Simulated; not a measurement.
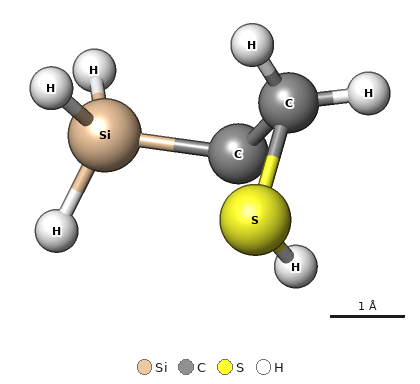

**Figure 1.** The structure (ball-and-stick view, seen at a tilt). Bond lengths as drawn: C–C 1.45 Å, C–H 1.10 to 1.11 Å, C–S 1.84 Å, C–Si 1.87 Å, H–S 1.38 Å and H–Si 1.49 to 1.51 Å.

**Phonon calculation of C2H6SSi**

C2H6SSi, computed with RKS PBE0/def2-SVP.

It belongs to a series of runs on one base structure; here: vibrations at the highest image of the band.

What the program printed:
```
Engine: dft, x86_64-unknown-linux-gnu
Functional definition: PBE0
  parameter a = 0.25
  parameter kappa = 0.804
  parameter beta = 0.06672455060314922
  exchange = (1 - a)*pbe_x(kappa = kappa, mu = beta*pi^2/3) + a*exact_x
  correlation = pbe_c(beta = beta)
1014 factors; integrals over basis functions are off by at most 3.3e-4 eV
mean field evaluation 1: about -20857.3572 eV, gradient 4.8e1 eV
mean field evaluation 2: about -20831.4981 eV, gradient 9.9e1 eV
mean field evaluation 4: about -20863.5465 eV, gradient 7.1e0 eV
mean field evaluation 8: about -20863.6956 eV, gradient 1.0e-1 eV
mean field evaluation 16: about -20863.6956 eV, gradient 5.1e-5 eV
mean field -20863.69563826 eV, -766.7266727853 hartree, gradient 5.1e-5 eV, S^2 0.000000; 0 other end points of the search recorded, 0 dependent functions left out
the calculation of the forces begins
reference -20863.69566393 eV, -766.7266737287 hartree; 24, 24 occupied and 70, 70 virtual orbitals, 1014 factors
these checks for a lower state are left out or cut short: stability, starts, cluster_reference, orbital_swaps, neighbouring_geometries, increment
1014 factors; integrals over basis functions are off by at most 3.3e-4 eV
mean field -20863.69552998 eV, -766.7266688061 hartree, gradient 2.2e-6 eV, S^2 0.000000; 0 other end points of the search recorded, 0 dependent functions left out
[... from here on the field's lines of each further geometry are left out, up to the last ...]
the calculation of the forces begins
reference -20863.69557700 eV, -766.7266705339 hartree; 24, 24 occupied and 70, 70 virtual orbitals, 1014 factors
these checks for a lower state are left out or cut short: stability, starts, cluster_reference, orbital_swaps, neighbouring_geometries, increment
1014 factors; integrals over basis functions are off by at most 3.3e-4 eV
mean field evaluation 352: about -20863.6955 eV, gradient 2.4e-6 eV
mean field -20863.69553903 eV, -766.7266691386 hartree, gradient 2.4e-6 eV, S^2 0.000000; 0 other end points of the search recorded, 0 dependent functions left out
the calculation of the forces begins
reference -20863.69556470 eV, -766.7266700820 hartree; 24, 24 occupied and 70, 70 virtual orbitals, 1014 factors
WARN: phonons: modes at or below zero, which the zero-point energy, F, S and C_V leave out: 1, the lowest at -742.79 cm⁻¹. A minimum has none, and a first-order saddle one
Total energy: -20863.69566393 eV, -766.7266737287 hartree
Atom 0 at    -0.907334     1.157890     0.355021 Å, force    -0.004677    -0.028108     0.007564 eV/Å
Atom 1 at     0.197186     0.095694    -0.708194 Å, force    -0.003147    -0.017137     0.006254 eV/Å
Atom 2 at     1.259162    -0.693810    -0.107400 Å, force     0.003294     0.004448    -0.009424 eV/Å
Atom 3 at    -0.144300    -1.881168    -0.174374 Å, force    -0.007066     0.015346    -0.001451 eV/Å
Atom 4 at    -0.463885     2.575664     0.160073 Å, force    -0.000927     0.001024    -0.000660 eV/Å
Atom 5 at    -0.859639     0.845949     1.830800 Å, force     0.006168     0.007462     0.000370 eV/Å
Atom 6 at    -2.324581     1.032539    -0.097677 Å, force    -0.003275     0.013417    -0.006247 eV/Å
Atom 7 at    -0.305409    -1.547927    -1.501692 Å, force     0.006048     0.001010    -0.000332 eV/Å
Atom 8 at     2.104766    -1.046100    -0.716431 Å, force     0.001798     0.002509     0.001639 eV/Å
Atom 9 at     1.527233    -0.589831     0.962873 Å, force     0.001784     0.000028     0.002286 eV/Å
Dipole moment:     0.239279    -0.401964     0.092609 e Å
Vibrations: -742.79 153.39 187.71 221.85 375.24 579.47 632.13 667.03 690.57 794.03 914.62 930.16 944.22 998.84 1058.96 1115.76 1237.71 1478.06 2146.68 2215.19 2240.25 2517.52 3021.18 3139.04 cm⁻¹, zero-point energy 1.751871 eV
```

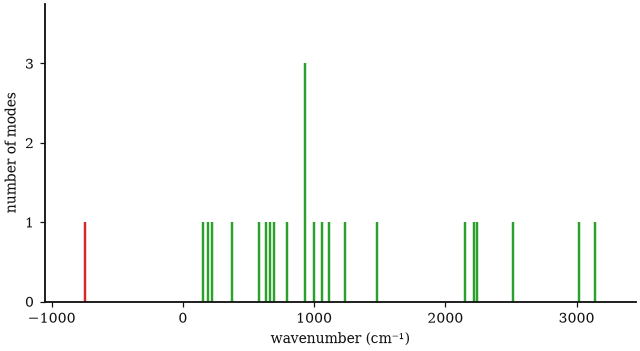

**Figure 2.** Harmonic vibrational wavenumbers from the force constants; neighbouring modes closer than 18 cm⁻¹ are counted in one stick, and imaginary ones are drawn at negative wavenumbers. 24 modes from 743i to 3139 cm⁻¹, 1 imaginary beyond 8i (743i cm⁻¹): a first-order saddle point, if the geometry is stationary.

This output came from the following input.

Input file:
```yaml
crystal:
  periodic: [false, false, false]
  atoms:
    - { symbol: Si, position_ang: [-0.907334, 1.15789, 0.355021] }
    - { symbol: C, position_ang: [0.197186, 0.095694, -0.708194] }
    - { symbol: C, position_ang: [1.259162, -0.69381, -0.1074] }
    - { symbol: S, position_ang: [-0.1443, -1.881168, -0.174374] }
    - { symbol: H, position_ang: [-0.463885, 2.575664, 0.160073] }
    - { symbol: H, position_ang: [-0.859639, 0.845949, 1.8308] }
    - { symbol: H, position_ang: [-2.324581, 1.032539, -0.097677] }
    - { symbol: H, position_ang: [-0.305409, -1.547927, -1.501692] }
    - { symbol: H, position_ang: [2.104766, -1.0461, -0.716431] }
    - { symbol: H, position_ang: [1.527233, -0.589831, 0.962873] }
basis:
  gaussian: { orbitals: def2-SVP }
hamiltonian:
  xc: pbe0
phonons: {}
```

Command:
```bash
dft run input.yaml --threads 2 --pin off --max-ram 3072MiB --backend cpu --events-out ev --progress --plain --runs-dir out
```

Summary:

- outcome: converged
- total energy: −20863.6957 eV
- mean-field energy: −20863.6957 eV
- largest force (length of the vector): 0.029 eV/Å
- hardware: 2 threads of Intel Xeon @ 2.90GHz (Ice Lake), 16 GiB of memory available, shared host
- wall time: 71 s (CPU time 2.3 min)
- peak memory: 0.21 GiB
